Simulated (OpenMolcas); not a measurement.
# SiH3 (SMILES [SiH3]): a chain of runs

Wanted: a series of 9 runs (ROHF/3-21G, CASSCF(7,7)/3-21G, CASPT2(7,7)/3-21G, CASPT2[IPEA 0](7,7)/3-21G, SC-NEVPT2(7,7)/3-21G, PC-NEVPT2(7,7)/3-21G, MC-PDFT[tPBE](7,7)/3-21G, MRCI(7,7)/3-21G, and more) of SiH3. 

The calculation is run with OpenMolcas 26.06.

### 1 The structure to begin with

SiH3 has 4 atoms, charge 0, and is taken as a doublet. As SMILES, `[SiH3]`. The Si1–H3 distance was set to 2.535 Å, away from the relaxed value. At this shape a bond of the SMILES string is far longer than usual.

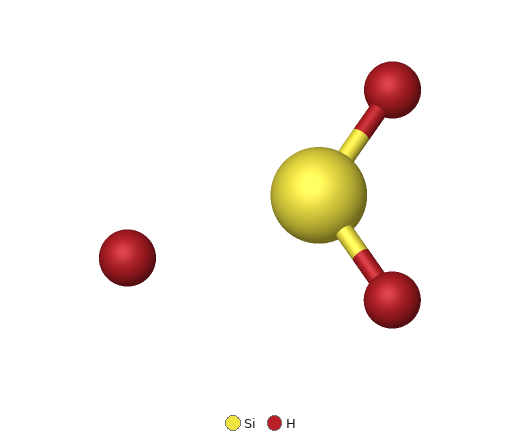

The structure, seen from a chosen angle (silicon yellow, hydrogen red).

### 2 The energy at ROHF/3-21G (run 1)

File step1.inp:

```
>>> EXPORT MOLCAS_PRINT=2
&GATEWAY
BasLib
$CurrDir
BasisSet
Si.3-21G....
Si1 0.507705 1.018134 -0.233952 angstrom
End of Basis
BasisSet
H.3-21G....
H2 0.888255 1.698814 0.986778 angstrom
H3 -0.194960 -1.401590 0.043390 angstrom
H4 -0.297565 1.795744 -1.152802 angstrom
End of Basis
&SEWARD
&SCF
UHF
Spin
2
PrOrbitals
1 1
&RASSCF
FileOrb
$Project.UnaOrb
Spin
2
Nactel
1 0 0
Inactive
8
Ras2
1
OutOrbitals
Canonical
OrbListing
Nothing
```

The basis set 3-21G is read from a file made from the Basis Set Exchange's data (not shown).

Launch:

```
$ export MOLCAS_MEM=1860
$ pymolcas step1.inp > step1.log
```

Output:

```text
--- Start Module: gateway ---
[...]
--- Stop Module: gateway /rc=_RC_ALL_IS_WELL_ ---
[...]
      Basis functions           19
[...]
--- Start Module: scf ---
[...]
       Convergence after  24 Iterations
[...]
::    Total SCF energy                               -288.9839737317
[...]
      Total spin, S                                     0.7172507178
[...]
--- Stop Module: scf /rc=_RC_ALL_IS_WELL_ ---
--- Start Module: rasscf ---
[...]
      Number of active orbitals                  1
[...]
      Spin quantum number                      0.5
[...]
      Active orbitals                            1
[...]
      Number of CSFs                             1
[...]
      Number of root(s) required                 1
[...]
      Convergence after 20 iterations
[...]
      printout of CI-coefficients larger than  0.05 for root  1
      energy=    -288.960816
      conf/sym  1     Coeff  Weight
             1  u   1.00000 1.00000
      Natural orbitals and occupation numbers for root  1
      sym 1:   1.000000
      ************************************************************************************************************************
      *                                                    Final results                                                     *
[...]
::    RASSCF root number  1 Total energy:   -288.96081613
[...]
      Total electronic charge=   17.000000
      Total            charge=   -0.000000
[...]
      Dipole Moment (debye):
      Origin of the operator (angstrom)=    0.4711    0.9869   -0.2151
                   X=  2.7442E-01               Y=  1.5507E+00               Z= -8.0023E-02           Total=  1.5769E+00
      Quadrupole Moment (debye*angstrom):
[...]
--- Stop Module: rasscf /rc=_RC_ALL_IS_WELL_ ---
[...]
```

Wall time 2.5 s (1 thread of Arm Neoverse V2, shared host); peak memory 0.37 GiB.

### 3 A single-point energy at CASSCF(7,7)/3-21G (run 2)

File step2.input:

```
* H3Si CASSCF
>>> EXPORT MOLCAS_PRINT=2

&GATEWAY
  BasLib=$CurrDir
  BasisSet
  Si.3-21G....
  Si1 0.507705 1.018134 -0.233952 angstrom
  End of Basis
  BasisSet
  H.3-21G....
  H2 0.888255 1.698814 0.986778 angstrom
  H3 -0.194960 -1.401590 0.043390 angstrom
  H4 -0.297565 1.795744 -1.152802 angstrom
  End of Basis

&SEWARD

&RASSCF
  FileOrb=$CurrDir/step1.RasOrb
  Spin=2
  Nactel=7 0 0
  Inactive=5
  Ras2=7
  OrbListing=Nothing
  OrbAppear=Compact
```

The basis set 3-21G is read from a file made from the Basis Set Exchange's data (not shown).

Launch:

```
$ export MOLCAS_MEM=1860
$ pymolcas step2.input > step2.log
```

Output:

```text
--- Start Module: gateway ---
[...]
--- Stop Module: gateway /rc=_RC_ALL_IS_WELL_ ---
--- Start Module: seward ---
[...]
      Basis functions           19
--- Stop Module: seward /rc=_RC_ALL_IS_WELL_ ---
--- Start Module: rasscf ---
[...]
      Number of active orbitals                  7
[...]
      Spin quantum number                      0.5
[...]
      Active orbitals                            7
[...]
      Number of CSFs                           784
[...]
      Number of root(s) required                 1
[...]
      Convergence after 11 iterations
[...]
      printout of CI-coefficients larger than  0.05 for root  1
      energy=    -289.044608
      conf/sym  1111111     Coeff  Weight
             1  222u000   0.91891 0.84439
             8  22udu00  -0.06340 0.00402
            17  2202u00   0.11233 0.01262
            53  22u0200   0.12343 0.01523
            80  220u200   0.30249 0.09150
           110  202u020   0.05339 0.00285
[...]
      Natural orbitals and occupation numbers for root  1
      sym 1:   1.980507   1.969056   1.759821   0.997592   0.244074   0.020913   0.028037
      ************************************************************************************************************************
      *                                                    Final results                                                     *
[...]
::    RASSCF root number  1 Total energy:   -289.04460752
[...]
      Total electronic charge=   17.000000
      Total            charge=   -0.000000
[...]
      Dipole Moment (debye):
      Origin of the operator (angstrom)=    0.4711    0.9869   -0.2151
                   X=  6.8587E-02               Y=  6.2058E-01               Z= -9.2605E-03           Total=  6.2443E-01
      Quadrupole Moment (debye*angstrom):
[...]
--- Stop Module: rasscf /rc=_RC_ALL_IS_WELL_ ---
[...]
```

Run time: 1.8 s. Hardware: 1 thread of Arm Neoverse V2, shared host; peak memory 0.37 GiB.

Runs 3 to 7 aren't shown in full; the table further down has their settings and results.

### 4 The energy at MRCI(7,7)/3-21G (run 8)

File step8.inp:

```
&GATEWAY
BasLib=$CurrDir
BasisSet
Si.3-21G....
Si1 0.507705 1.018134 -0.233952 angstrom
End of Basis
BasisSet
H.3-21G....
H2 0.888255 1.698814 0.986778 angstrom
H3 -0.194960 -1.401590 0.043390 angstrom
H4 -0.297565 1.795744 -1.152802 angstrom
End of Basis
&SEWARD
&RASSCF
FileOrb=$CurrDir/step2.RasOrb
Spin=2
Nactel=7 0 0
Inactive=5
Ras2=7
OrbListing=Nothing
OrbAppear=Compact
&MOTRA
LumOrb
Frozen=5
&GUGA
Electrons=7
Spin=2
Inactive=0
Active=7
CIAll=1
&MRCI
SDCI
```

The basis set 3-21G is read from a file made from the Basis Set Exchange's data (not shown).

Launch:

```
$ export MOLCAS_MEM=1860
$ pymolcas step8.inp > step8.log
```

Output:

```text
--- Start Module: gateway ---
[...]
--- Stop Module: gateway /rc=_RC_ALL_IS_WELL_ ---
[...]
      Basis functions           19
[...]
      Number of active orbitals                  7
[...]
      Spin quantum number                      0.5
[...]
      Active orbitals                            7
[...]
      Number of CSFs                           784
[...]
      Number of root(s) required                 1
[...]
      Convergence after  7 iterations
[...]
      printout of CI-coefficients larger than  0.05 for root  1
      energy=    -289.044608
      conf/sym  1111111     Coeff  Weight
             1  222u000   0.91890 0.84438
             8  22udu00  -0.06342 0.00402
            17  2202u00   0.11233 0.01262
            53  22u0200   0.12342 0.01523
            80  220u200   0.30250 0.09151
           110  202u020   0.05340 0.00285
[...]
      Natural orbitals and occupation numbers for root  1
      sym 1:   1.980504   1.969052   1.759806   0.997591   0.244088   0.020917   0.028041
      ************************************************************************************************************************
      *                                                    Final results                                                     *
[...]
::    RASSCF root number  1 Total energy:   -289.04460752
[...]
      Dipole Moment (debye):
      Origin of the operator (angstrom)=    0.4711    0.9869   -0.2151
                   X=  6.8586E-02               Y=  6.2036E-01               Z= -9.2695E-03           Total=  6.2421E-01
      Quadrupole Moment (debye*angstrom):
[...]
      *** WARNING: Default frozen orbitals is overwritten by user input.
      *** Default values:   2
[...]
--- Start Module: guga ---
[...]
--- Stop Module: guga /rc=_RC_ALL_IS_WELL_ ---
--- Start Module: mrci ---
[...]
       (But an ACPF correction will be computed)
       USE THE DEFAULT ACPF G-VALUE GFAC=  0.28571428571428570
[...]
      Total electronic charge=   17.000000
      Total            charge=    0.000000
[...]
     ACPF CORRECTION:     -0.00019413
[...]
  CI State   1     Total energy:   -289.06442341     QDav:     -0.00027286     QACPF:     -0.00019413
[...]
--- Stop Module: mrci /rc=_RC_ALL_IS_WELL_ ---
[...]
```

Run time: 5.4 s. Hardware: 1 thread of Arm Neoverse V2, shared host; peak memory 0.37 GiB.

### 5 A single-point energy at MRACPF(7,7)/3-21G (run 9)

File step9.input:

```
>>> EXPORT MOLCAS_PRINT=2

&gateway
  baslib = $CurrDir
  basisset
  Si.3-21G....
  Si1 0.507705 1.018134 -0.233952 angstrom
  End of Basis
  basisset
  H.3-21G....
  H2 0.888255 1.698814 0.986778 angstrom
  H3 -0.194960 -1.401590 0.043390 angstrom
  H4 -0.297565 1.795744 -1.152802 angstrom
  End of Basis

&seward

&rasscf
  fileorb = $CurrDir/step2.RasOrb
  spin = 2
  nactel = 7 0 0
  inactive = 5
  ras2 = 7
  orblisting = Nothing
  orbappear = Compact

&motra
  lumorb
  frozen = 5

&guga
  electrons = 7
  spin = 2
  inactive = 0
  active = 7
  ciall = 1

&mrci
  acpf
```

The basis set 3-21G is read from a file made from the Basis Set Exchange's data (not shown).

Launch:

```
$ export MOLCAS_MEM=1860
$ pymolcas step9.input > step9.log
```

Output:

```text
--- Start Module: gateway ---
[...]
--- Stop Module: gateway /rc=_RC_ALL_IS_WELL_ ---
[...]
      Basis functions           19
[...]
      Number of active orbitals                  7
[...]
      Spin quantum number                      0.5
[...]
      Active orbitals                            7
[...]
      Number of CSFs                           784
[...]
      Number of root(s) required                 1
[...]
      Convergence after  7 iterations
[...]
      printout of CI-coefficients larger than  0.05 for root  1
      energy=    -289.044608
      conf/sym  1111111     Coeff  Weight
             1  222u000   0.91890 0.84438
             8  22udu00  -0.06342 0.00402
            17  2202u00   0.11233 0.01262
            53  22u0200   0.12342 0.01523
            80  220u200   0.30250 0.09151
           110  202u020   0.05340 0.00285
[...]
      Natural orbitals and occupation numbers for root  1
      sym 1:   1.980504   1.969052   1.759806   0.997591   0.244088   0.020917   0.028041
      ************************************************************************************************************************
      *                                                    Final results                                                     *
[...]
::    RASSCF root number  1 Total energy:   -289.04460752
[...]
      Dipole Moment (debye):
      Origin of the operator (angstrom)=    0.4711    0.9869   -0.2151
                   X=  6.8586E-02               Y=  6.2036E-01               Z= -9.2695E-03           Total=  6.2421E-01
      Quadrupole Moment (debye*angstrom):
[...]
      *** WARNING: Default frozen orbitals is overwritten by user input.
      *** Default values:   2
[...]
--- Start Module: guga ---
[...]
--- Stop Module: guga /rc=_RC_ALL_IS_WELL_ ---
--- Start Module: mrci ---
[...]
       USE THE DEFAULT ACPF G-VALUE GFAC=  0.28571428571428570
[...]
      Total electronic charge=   17.000000
      Total            charge=    0.000000
[...]
  ACPF State   1     Total energy:   -289.06461971
[...]
--- Stop Module: mrci /rc=_RC_ALL_IS_WELL_ ---
[...]
```

Run time: 5.4 s. Hardware: 1 thread of Arm Neoverse V2, shared host; peak memory 0.37 GiB.

### 6 All runs side by side

| run | level | active rule | inactive | energy (Eh) | dipole moment (D) of the reference | wall time |
| --- | --- | --- | --- | --- | --- | --- |
| 1 | ROHF/3-21G | – | – | -288.960816 | 1.58 | 2.5 s |
| 2 | CASSCF(7,7)/3-21G | full valence | 5 | -289.044608 | 0.62 | 1.8 s |
| 3 | CASPT2(7,7)/3-21G | full valence | 5 | -289.060040 | 0.62 | 1.9 s |
| 4 | CASPT2[IPEA 0](7,7)/3-21G | full valence | 5 | -289.060855 | 0.62 | 1.9 s |
| 5 | SC-NEVPT2(7,7)/3-21G | full valence | 5 | -289.058698 | 0.62 | 2 s |
| 6 | PC-NEVPT2(7,7)/3-21G | full valence | 5 | -289.058994 | 0.62 | 2 s |
| 7 | MC-PDFT[tPBE](7,7)/3-21G | full valence | 5 | -289.413403 | 0.62 | 2 s |
| 8 | MRCI(7,7)/3-21G | full valence | 5 | -289.064423 | 0.62 | 5.4 s |
| 9 | MRACPF(7,7)/3-21G | full valence | 5 | -289.064620 | 0.62 | 5.4 s |

### 7 Outcome

| quantity | value |
| --- | --- |
| run 9, MRACPF(7,7)/3-21G: total energy | -289.06462 Eh |
| run 9, MRACPF(7,7)/3-21G: dipole moment (CASSCF density) | 0.62 D |

In words: Below the ROHF energy at the same shape and in the same basis (3-21G): CASSCF(7,7) -83.8 mEh; CASPT2(7,7) -99.2 mEh; CASPT2[IPEA 0](7,7) -100.0 mEh; SC-NEVPT2(7,7) -97.9 mEh; PC-NEVPT2(7,7) -98.2 mEh; MRCI(7,7) -103.6 mEh. Active-space methods hold only the correlation inside their space unless a perturbation or CI step follows. All runs together took 25 s, the longest 5.4 s.
